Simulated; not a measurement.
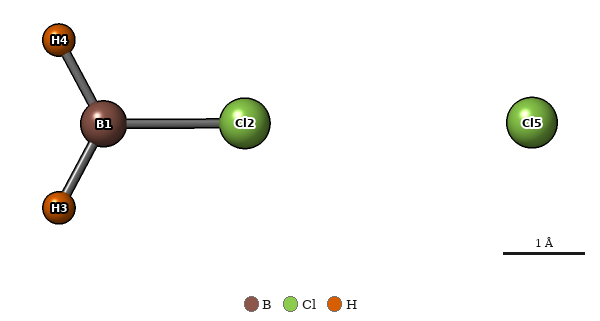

Figure 1. The starting structure (ball-and-stick view, seen on its broad side; atoms are numbered from 1 in the order of the input).

**Run report: BH$_{2}$Cl$_{2}$, molecular dynamics (part 1 of 5)**

The run: molecular dynamics of BH$_{2}$Cl$_{2}$, multiplicity 2. Method and program: UKS B3LYP/6-31G*.

The run did not end well. It belongs to a series of runs on one base structure; here: dynamics from the highest image of the converged band.

### Input
```yaml
crystal:
  periodic: [false, false, false]
  atoms:
    - { symbol: B, position_ang: [-0.002087, 2.9e-05, -0.11883] }
    - { symbol: Cl, position_ang: [4.2e-05, 0.00113, 1.634916] }
    - { symbol: H, position_ang: [1.047824, 0.000241, -0.676276] }
    - { symbol: H, position_ang: [-1.053406, -0.000801, -0.673653] }
    - { symbol: Cl, position_ang: [0.007627, -0.000598, 5.203845] }
magnetization:
  spin_polarized: true
  initial_magnetization: 1
basis:
  gaussian: { orbitals: "6-31G*" }
hamiltonian:
  xc: b3lyp
md:
  timestep: 0.5
  n_steps: 158
  ensemble: nve
  temperature: 100.0
  initial_velocities: maxwell_boltzmann
  seed: 2470
```

Machine: 1 thread of Arm Neoverse V1, 24 GiB of memory available, shared host.

Command:
```bash
dft run input.yaml --threads 1 --pin off --max-ram 2048MiB --backend cpu --events-out ev --progress --plain --runs-dir out
```

### What the program printed
```
Engine: dft, aarch64-unknown-linux-gnu
Functional definition: B3LYP
  parameter a0 = 0.2
  parameter ax = 0.72
  parameter ac = 0.81
  exchange = (1 - a0 - ax)*slater_x + ax*b88_x + a0*exact_x
  correlation = (1 - ac)*vwn_rpa_c + ac*lyp_c
608 factors; integrals over basis functions are off by at most 5.0e-4 eV
mean field evaluation 1: about -25752.0598 eV, gradient 8.5e0 eV
mean field evaluation 2: about -25752.3999 eV, gradient 1.0e1 eV
mean field evaluation 4: about -25752.9845 eV, gradient 1.2e0 eV
mean field evaluation 8: about -25753.0032 eV, gradient 1.9e-2 eV
mean field evaluation 16: about -25753.0032 eV, gradient 6.8e-4 eV
mean field evaluation 32: about -25753.0164 eV, gradient 2.5e-6 eV
mean field evaluation 64: about -25750.9587 eV, gradient 1.1e1 eV
mean field -25753.01641924 eV, -946.4058973854 hartree, gradient 7.7e-9 eV, S^2 0.751734; 7 other end points of the search recorded, 0 dependent functions left out
the calculation of the forces begins
reference -25753.01665312 eV, -946.4059059805 hartree; 21, 20 occupied and 36, 37 virtual orbitals, 608 factors
md step     0: t =     0.00 fs  T =   100.0 K  F+E_penalty+E_count = -25753.01641924 eV  E_kin = 0.038778 eV  conserved = -25752.97764124 eV  (281 SCF iters)
these checks for a lower state are left out or cut short: starts, cluster_reference, orbital_swaps, neighbouring_geometries, increment
608 factors; integrals over basis functions are off by at most 5.1e-4 eV
mean field evaluation 96: about -25753.0150 eV, gradient 2.1e-7 eV
mean field -25753.01496986 eV, -946.4058441220 hartree, gradient 1.0e-8 eV, S^2 0.751734; 0 other end points of the search recorded, 0 dependent functions left out
the calculation of the forces begins
reference -25753.01520367 eV, -946.4058527141 hartree; 21, 20 occupied and 36, 37 virtual orbitals, 608 factors
md step     1: t =     0.50 fs  T =    96.3 K  F+E_penalty+E_count = -25753.01496986 eV  E_kin = 0.037345 eV  conserved = -25752.97762517 eV  (133 SCF iters)
[... from here on the SCF iterations and repeated set-up lines of each step are left out, up to the last step ...]
md step     2: t =     1.00 fs  T =    86.1 K  F+E_penalty+E_count = -25753.01094657 eV  E_kin = 0.033383 eV  conserved = -25752.97756355 eV  (105 SCF iters)
md step     3: t =     1.50 fs  T =    71.9 K  F+E_penalty+E_count = -25753.00534671 eV  E_kin = 0.027876 eV  conserved = -25752.97747082 eV  (103 SCF iters)
md step     4: t =     2.00 fs  T =    57.4 K  F+E_penalty+E_count = -25752.99964312 eV  E_kin = 0.022270 eV  conserved = -25752.97737347 eV  (107 SCF iters)
md step     5: t =     2.50 fs  T =    46.6 K  F+E_penalty+E_count = -25752.99536825 eV  E_kin = 0.018066 eV  conserved = -25752.97730226 eV  (93 SCF iters)
md step     6: t =     3.00 fs  T =    42.2 K  F+E_penalty+E_count = -25752.99363774 eV  E_kin = 0.016357 eV  conserved = -25752.97728089 eV  (135 SCF iters)
md step     7: t =     3.50 fs  T =    45.1 K  F+E_penalty+E_count = -25752.99478623 eV  E_kin = 0.017470 eV  conserved = -25752.97731617 eV  (137 SCF iters)
md step     8: t =     4.00 fs  T =    53.8 K  F+E_penalty+E_count = -25752.99826299 eV  E_kin = 0.020868 eV  conserved = -25752.97739512 eV  (94 SCF iters)
md step     9: t =     4.50 fs  T =    65.3 K  F+E_penalty+E_count = -25753.00283023 eV  E_kin = 0.025340 eV  conserved = -25752.97749072 eV  (116 SCF iters)
md step    10: t =     5.00 fs  T =    75.8 K  F+E_penalty+E_count = -25753.00697908 eV  E_kin = 0.029406 eV  conserved = -25752.97757290 eV  (105 SCF iters)
md step    11: t =     5.50 fs  T =    82.0 K  F+E_penalty+E_count = -25753.00939763 eV  E_kin = 0.031779 eV  conserved = -25752.97761886 eV  (105 SCF iters)
md step    12: t =     6.00 fs  T =    81.8 K  F+E_penalty+E_count = -25753.00933182 eV  E_kin = 0.031713 eV  conserved = -25752.97761884 eV  (106 SCF iters)
md step    13: t =     6.50 fs  T =    75.2 K  F+E_penalty+E_count = -25753.00674730 eV  E_kin = 0.029171 eV  conserved = -25752.97757633 eV  (110 SCF iters)
md step    14: t =     7.00 fs  T =    63.9 K  F+E_penalty+E_count = -25753.00228339 eV  E_kin = 0.024779 eV  conserved = -25752.97750480 eV  (109 SCF iters)
md step    15: t =     7.50 fs  T =    50.6 K  F+E_penalty+E_count = -25752.99704676 eV  E_kin = 0.019624 eV  conserved = -25752.97742288 eV  (108 SCF iters)
md step    16: t =     8.00 fs  T =    38.6 K  F+E_penalty+E_count = -25752.99231785 eV  E_kin = 0.014968 eV  conserved = -25752.97734998 eV  (110 SCF iters)
md step    17: t =     8.50 fs  T =    30.8 K  F+E_penalty+E_count = -25752.98924252 eV  E_kin = 0.011940 eV  conserved = -25752.97730232 eV  (139 SCF iters)
md step    18: t =     9.00 fs  T =    29.1 K  F+E_penalty+E_count = -25752.98857239 eV  E_kin = 0.011282 eV  conserved = -25752.97729006 eV  (102 SCF iters)
md step    19: t =     9.50 fs  T =    34.0 K  F+E_penalty+E_count = -25752.99050137 eV  E_kin = 0.013186 eV  conserved = -25752.97731560 eV  (101 SCF iters)
md step    20: t =    10.00 fs  T =    44.5 K  F+E_penalty+E_count = -25752.99462640 eV  E_kin = 0.017253 eV  conserved = -25752.97737333 eV  (98 SCF iters)
md step    21: t =    10.50 fs  T =    58.2 K  F+E_penalty+E_count = -25753.00003695 eV  E_kin = 0.022586 eV  conserved = -25752.97745079 eV  (105 SCF iters)
md step    22: t =    11.00 fs  T =    72.2 K  F+E_penalty+E_count = -25753.00551478 eV  E_kin = 0.027984 eV  conserved = -25752.97753091 eV  (104 SCF iters)
md step    23: t =    11.50 fs  T =    83.1 K  F+E_penalty+E_count = -25753.00980710 eV  E_kin = 0.032212 eV  conserved = -25752.97759500 eV  (105 SCF iters)
md step    24: t =    12.00 fs  T =    88.4 K  F+E_penalty+E_count = -25753.01192341 eV  E_kin = 0.034297 eV  conserved = -25752.97762648 eV  (123 SCF iters)
md step    25: t =    12.50 fs  T =    87.1 K  F+E_penalty+E_count = -25753.01139619 eV  E_kin = 0.033781 eV  conserved = -25752.97761486 eV  (148 SCF iters)
md step    26: t =    13.00 fs  T =    79.6 K  F+E_penalty+E_count = -25753.00844035 eV  E_kin = 0.030880 eV  conserved = -25752.97755988 eV  (144 SCF iters)
md step    27: t =    13.50 fs  T =    68.3 K  F+E_penalty+E_count = -25753.00394835 eV  E_kin = 0.026474 eV  conserved = -25752.97747400 eV  (122 SCF iters)
md step    28: t =    14.00 fs  T =    56.5 K  F+E_penalty+E_count = -25752.99928634 eV  E_kin = 0.021905 eV  conserved = -25752.97738131 eV  (120 SCF iters)
md step    29: t =    14.50 fs  T =    48.0 K  F+E_penalty+E_count = -25752.99591440 eV  E_kin = 0.018603 eV  conserved = -25752.97731103 eV  (140 SCF iters)
md step    30: t =    15.00 fs  T =    45.5 K  F+E_penalty+E_count = -25752.99493322 eV  E_kin = 0.017646 eV  conserved = -25752.97728710 eV  (148 SCF iters)
md step    31: t =    15.50 fs  T =    50.0 K  F+E_penalty+E_count = -25752.99671596 eV  E_kin = 0.019398 eV  conserved = -25752.97731834 eV  (158 SCF iters)
md step    32: t =    16.00 fs  T =    60.3 K  F+E_penalty+E_count = -25753.00077406 eV  E_kin = 0.023380 eV  conserved = -25752.97739432 eV  (114 SCF iters)
md step    33: t =    16.50 fs  T =    73.3 K  F+E_penalty+E_count = -25753.00591723 eV  E_kin = 0.028427 eV  conserved = -25752.97748978 eV  (111 SCF iters)
md step    34: t =    17.00 fs  T =    85.3 K  F+E_penalty+E_count = -25753.01064310 eV  E_kin = 0.033069 eV  conserved = -25752.97757458 eV  (172 SCF iters)
md step    35: t =    17.50 fs  T =    92.8 K  F+E_penalty+E_count = -25753.01360352 eV  E_kin = 0.035979 eV  conserved = -25752.97762473 eV  (161 SCF iters)
md step    36: t =    18.00 fs  T =    93.7 K  F+E_penalty+E_count = -25753.01398302 eV  E_kin = 0.036354 eV  conserved = -25752.97762877 eV  (145 SCF iters)
md step    37: t =    18.50 fs  T =    87.9 K  F+E_penalty+E_count = -25753.01168519 eV  E_kin = 0.034096 eV  conserved = -25752.97758897 eV  (142 SCF iters)
md step    38: t =    19.00 fs  T =    76.8 K  F+E_penalty+E_count = -25753.00730460 eV  E_kin = 0.029786 eV  conserved = -25752.97751868 eV  (145 SCF iters)
md step    39: t =    19.50 fs  T =    63.2 K  F+E_penalty+E_count = -25753.00192564 eV  E_kin = 0.024489 eV  conserved = -25752.97743679 eV  (156 SCF iters)
md step    40: t =    20.00 fs  T =    50.2 K  F+E_penalty+E_count = -25752.99682592 eV  E_kin = 0.019463 eV  conserved = -25752.97736307 eV  (114 SCF iters)
md step    41: t =    20.50 fs  T =    40.9 K  F+E_penalty+E_count = -25752.99316293 eV  E_kin = 0.015849 eV  conserved = -25752.97731379 eV  (178 SCF iters)
md step    42: t =    21.00 fs  T =    37.2 K  F+E_penalty+E_count = -25752.99171407 eV  E_kin = 0.014415 eV  conserved = -25752.97729876 eV  (162 SCF iters)
md step    43: t =    21.50 fs  T =    39.7 K  F+E_penalty+E_count = -25752.99271810 eV  E_kin = 0.015398 eV  conserved = -25752.97731997 eV  (207 SCF iters)
md step    44: t =    22.00 fs  T =    47.6 K  F+E_penalty+E_count = -25752.99584133 eV  E_kin = 0.018469 eV  conserved = -25752.97737186 eV  (160 SCF iters)
md step    45: t =    22.50 fs  T =    58.9 K  F+E_penalty+E_count = -25753.00026527 eV  E_kin = 0.022822 eV  conserved = -25752.97744281 eV  (124 SCF iters)
md step    46: t =    23.00 fs  T =    70.5 K  F+E_penalty+E_count = -25753.00487245 eV  E_kin = 0.027355 eV  conserved = -25752.97751742 eV  (108 SCF iters)
md step    47: t =    23.50 fs  T =    79.7 K  F+E_penalty+E_count = -25753.00849385 eV  E_kin = 0.030915 eV  conserved = -25752.97757884 eV  (123 SCF iters)
md step    48: t =    24.00 fs  T =    84.0 K  F+E_penalty+E_count = -25753.01017697 eV  E_kin = 0.032565 eV  conserved = -25752.97761207 eV  (121 SCF iters)
md step    49: t =    24.50 fs  T =    82.1 K  F+E_penalty+E_count = -25753.00942627 eV  E_kin = 0.031820 eV  conserved = -25752.97760654 eV  (111 SCF iters)
md step    50: t =    25.00 fs  T =    74.3 K  F+E_penalty+E_count = -25753.00636470 eV  E_kin = 0.028805 eV  conserved = -25752.97755991 eV  (120 SCF iters)
md step    51: t =    25.50 fs  T =    62.6 K  F+E_penalty+E_count = -25753.00175961 eV  E_kin = 0.024278 eV  conserved = -25752.97748129 eV  (109 SCF iters)
md step    52: t =    26.00 fs  T =    50.2 K  F+E_penalty+E_count = -25752.99687024 eV  E_kin = 0.019479 eV  conserved = -25752.97739127 eV  (122 SCF iters)
md step    53: t =    26.50 fs  T =    40.8 K  F+E_penalty+E_count = -25752.99312021 eV  E_kin = 0.015803 eV  conserved = -25752.97731734 eV  (117 SCF iters)
md step    54: t =    27.00 fs  T =    37.1 K  F+E_penalty+E_count = -25752.99166962 eV  E_kin = 0.014385 eV  conserved = -25752.97728466 eV  (137 SCF iters)
md step    55: t =    27.50 fs  T =    40.5 K  F+E_penalty+E_count = -25752.99302790 eV  E_kin = 0.015722 eV  conserved = -25752.97730589 eV  (186 SCF iters)
md step    56: t =    28.00 fs  T =    50.3 K  F+E_penalty+E_count = -25752.99686145 eV  E_kin = 0.019486 eV  conserved = -25752.97737516 eV  (188 SCF iters)
md step    57: t =    28.50 fs  T =    63.5 K  F+E_penalty+E_count = -25753.00208576 eV  E_kin = 0.024616 eV  conserved = -25752.97746992 eV  (114 SCF iters)
md step    58: t =    29.00 fs  T =    76.5 K  F+E_penalty+E_count = -25753.00721303 eV  E_kin = 0.029653 eV  conserved = -25752.97756003 eV  (126 SCF iters)
md step    59: t =    29.50 fs  T =    85.6 K  F+E_penalty+E_count = -25753.01082024 eV  E_kin = 0.033202 eV  conserved = -25752.97761851 eV  (158 SCF iters)
md step    60: t =    30.00 fs  T =    88.5 K  F+E_penalty+E_count = -25753.01196841 eV  E_kin = 0.034338 eV  conserved = -25752.97763051 eV  (147 SCF iters)
md step    61: t =    30.50 fs  T =    84.7 K  F+E_penalty+E_count = -25753.01044062 eV  E_kin = 0.032845 eV  conserved = -25752.97759596 eV  (147 SCF iters)
md step    62: t =    31.00 fs  T =    75.4 K  F+E_penalty+E_count = -25753.00675118 eV  E_kin = 0.029224 eV  conserved = -25752.97752742 eV  (167 SCF iters)
md step    63: t =    31.50 fs  T =    63.2 K  F+E_penalty+E_count = -25753.00195491 eV  E_kin = 0.024510 eV  conserved = -25752.97744483 eV  (127 SCF iters)
md step    64: t =    32.00 fs  T =    51.5 K  F+E_penalty+E_count = -25752.99733534 eV  E_kin = 0.019965 eV  conserved = -25752.97736998 eV  (113 SCF iters)
md step    65: t =    32.50 fs  T =    43.2 K  F+E_penalty+E_count = -25752.99406499 eV  E_kin = 0.016745 eV  conserved = -25752.97732035 eV  (162 SCF iters)
md step    66: t =    33.00 fs  T =    40.3 K  F+E_penalty+E_count = -25752.99292609 eV  E_kin = 0.015620 eV  conserved = -25752.97730595 eV  (165 SCF iters)
md step    67: t =    33.50 fs  T =    43.4 K  F+E_penalty+E_count = -25752.99414820 eV  E_kin = 0.016820 eV  conserved = -25752.97732795 eV  (175 SCF iters)
md step    68: t =    34.00 fs  T =    51.6 K  F+E_penalty+E_count = -25752.99738631 eV  E_kin = 0.020007 eV  conserved = -25752.97737952 eV  (139 SCF iters)
md step    69: t =    34.50 fs  T =    62.9 K  F+E_penalty+E_count = -25753.00182667 eV  E_kin = 0.024378 eV  conserved = -25752.97744827 eV  (121 SCF iters)
md step    70: t =    35.00 fs  T =    74.4 K  F+E_penalty+E_count = -25753.00638413 eV  E_kin = 0.028865 eV  conserved = -25752.97751893 eV  (122 SCF iters)
md step    71: t =    35.50 fs  T =    83.5 K  F+E_penalty+E_count = -25753.00994684 eV  E_kin = 0.032371 eV  conserved = -25752.97757617 eV  (115 SCF iters)
md step    72: t =    36.00 fs  T =    87.7 K  F+E_penalty+E_count = -25753.01162431 eV  E_kin = 0.034018 eV  conserved = -25752.97760630 eV  (156 SCF iters)
md step    73: t =    36.50 fs  T =    86.0 K  F+E_penalty+E_count = -25753.01096200 eV  E_kin = 0.033362 eV  conserved = -25752.97760050 eV  (141 SCF iters)
md step    74: t =    37.00 fs  T =    78.7 K  F+E_penalty+E_count = -25753.00807913 eV  E_kin = 0.030522 eV  conserved = -25752.97755708 eV  (211 SCF iters)
md step    75: t =    37.50 fs  T =    67.6 K  F+E_penalty+E_count = -25753.00368733 eV  E_kin = 0.026203 eV  conserved = -25752.97748422 eV  (111 SCF iters)
md step    76: t =    38.00 fs  T =    55.6 K  F+E_penalty+E_count = -25752.99895362 eV  E_kin = 0.021553 eV  conserved = -25752.97740013 eV  (111 SCF iters)
md step    77: t =    38.50 fs  T =    46.1 K  F+E_penalty+E_count = -25752.99520780 eV  E_kin = 0.017878 eV  conserved = -25752.97732990 eV  (113 SCF iters)
md step    78: t =    39.00 fs  T =    41.9 K  F+E_penalty+E_count = -25752.99355262 eV  E_kin = 0.016256 eV  conserved = -25752.97729699 eV  (141 SCF iters)
md step    79: t =    39.50 fs  T =    44.3 K  F+E_penalty+E_count = -25752.99450134 eV  E_kin = 0.017187 eV  conserved = -25752.97731435 eV  (151 SCF iters)
md step    80: t =    40.00 fs  T =    52.6 K  F+E_penalty+E_count = -25752.99778242 eV  E_kin = 0.020405 eV  conserved = -25752.97737763 eV  (119 SCF iters)
md step    81: t =    40.50 fs  T =    64.3 K  F+E_penalty+E_count = -25753.00240585 eV  E_kin = 0.024939 eV  conserved = -25752.97746670 eV  (160 SCF iters)
md step    82: t =    41.00 fs  T =    75.9 K  F+E_penalty+E_count = -25753.00697568 eV  E_kin = 0.029423 eV  conserved = -25752.97755285 eV  (162 SCF iters)
md step    83: t =    41.50 fs  T =    83.9 K  F+E_penalty+E_count = -25753.01013396 eV  E_kin = 0.032524 eV  conserved = -25752.97760962 eV  (163 SCF iters)
md step    84: t =    42.00 fs  T =    86.0 K  F+E_penalty+E_count = -25753.01097291 eV  E_kin = 0.033351 eV  conserved = -25752.97762163 eV  (160 SCF iters)
md step    85: t =    42.50 fs  T =    81.7 K  F+E_penalty+E_count = -25753.00927987 eV  E_kin = 0.031692 eV  conserved = -25752.97758800 eV  (124 SCF iters)
md step    86: t =    43.00 fs  T =    72.3 K  F+E_penalty+E_count = -25753.00555605 eV  E_kin = 0.028035 eV  conserved = -25752.97752110 eV  (125 SCF iters)
md step    87: t =    43.50 fs  T =    60.3 K  F+E_penalty+E_count = -25753.00082946 eV  E_kin = 0.023388 eV  conserved = -25752.97744109 eV  (126 SCF iters)
md step    88: t =    44.00 fs  T =    48.9 K  F+E_penalty+E_count = -25752.99634129 eV  E_kin = 0.018971 eV  conserved = -25752.97736981 eV  (166 SCF iters)
md step    89: t =    44.50 fs  T =    41.0 K  F+E_penalty+E_count = -25752.99320655 eV  E_kin = 0.015882 eV  conserved = -25752.97732421 eV  (163 SCF iters)
md step    90: t =    45.00 fs  T =    38.2 K  F+E_penalty+E_count = -25752.99214361 eV  E_kin = 0.014831 eV  conserved = -25752.97731307 eV  (163 SCF iters)
md step    91: t =    45.50 fs  T =    41.2 K  F+E_penalty+E_count = -25752.99333141 eV  E_kin = 0.015995 eV  conserved = -25752.97733601 eV  (149 SCF iters)
md step    92: t =    46.00 fs  T =    49.1 K  F+E_penalty+E_count = -25752.99641057 eV  E_kin = 0.019025 eV  conserved = -25752.97738518 eV  (123 SCF iters)
md step    93: t =    46.50 fs  T =    59.7 K  F+E_penalty+E_count = -25753.00060455 eV  E_kin = 0.023156 eV  conserved = -25752.97744822 eV  (119 SCF iters)
md step    94: t =    47.00 fs  T =    70.7 K  F+E_penalty+E_count = -25753.00491496 eV  E_kin = 0.027404 eV  conserved = -25752.97751137 eV  (120 SCF iters)
md step    95: t =    47.50 fs  T =    79.4 K  F+E_penalty+E_count = -25753.00834296 eV  E_kin = 0.030781 eV  conserved = -25752.97756163 eV  (116 SCF iters)
md step    96: t =    48.00 fs  T =    83.8 K  F+E_penalty+E_count = -25753.01010017 eV  E_kin = 0.032512 eV  conserved = -25752.97758834 eV  (122 SCF iters)
md step    97: t =    48.50 fs  T =    83.0 K  F+E_penalty+E_count = -25753.00978160 eV  E_kin = 0.032197 eV  conserved = -25752.97758410 eV  (164 SCF iters)
md step    98: t =    49.00 fs  T =    77.2 K  F+E_penalty+E_count = -25753.00747753 eV  E_kin = 0.029930 eV  conserved = -25752.97754747 eV  (162 SCF iters)
md step    99: t =    49.50 fs  T =    67.8 K  F+E_penalty+E_count = -25753.00379093 eV  E_kin = 0.026306 eV  conserved = -25752.97748447 eV  (172 SCF iters)
```

The B3LYP/6-31G* dynamics run behind this (5 atoms in its input) was stopped at its time limit after 20 min of wall time on one thread of Arm Neoverse V1. The machine was shared, and the program was a development build.
